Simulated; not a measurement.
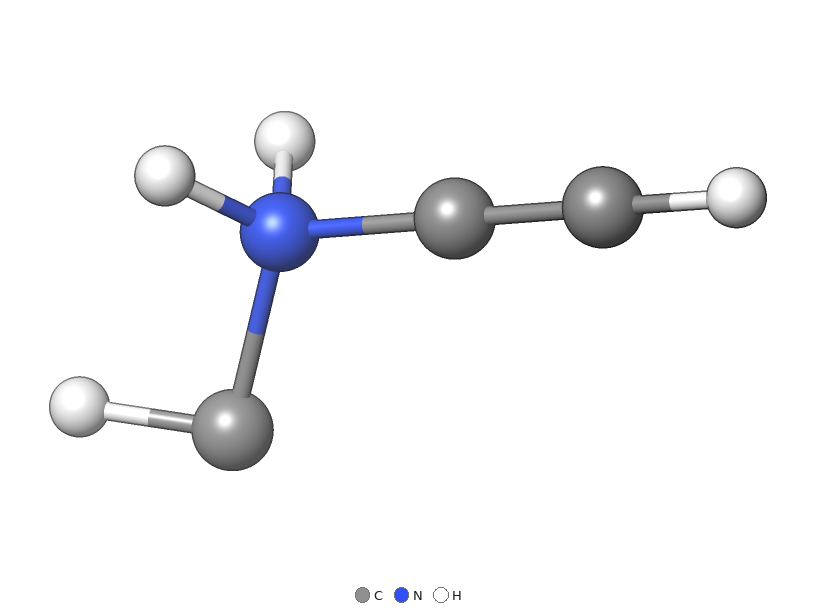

Charge +1, singlet. Computed geometry: PBE0-D4/def2-TZVP optimisation. No frequency run is at hand to confirm it as a minimum. Level of theory: RKS PBE0-D4/def2-TZVPP.

Predict the main results.

The species is C3H4N(+).
- HOMO energy (Kohn–Sham orbital): −13.97 eV
- LUMO energy (Kohn–Sham orbital): −9.85 eV
- HOMO–LUMO gap: 4.12 eV
- dispersion correction: −7.9 kJ/mol

Timing: the PBE0-D4/def2-TZVPP run behind this (8 atoms in its input) needed 1.6 s (wall time) on 2 threads of Arm Neoverse V2. The host was shared with other jobs. The program was a development build.
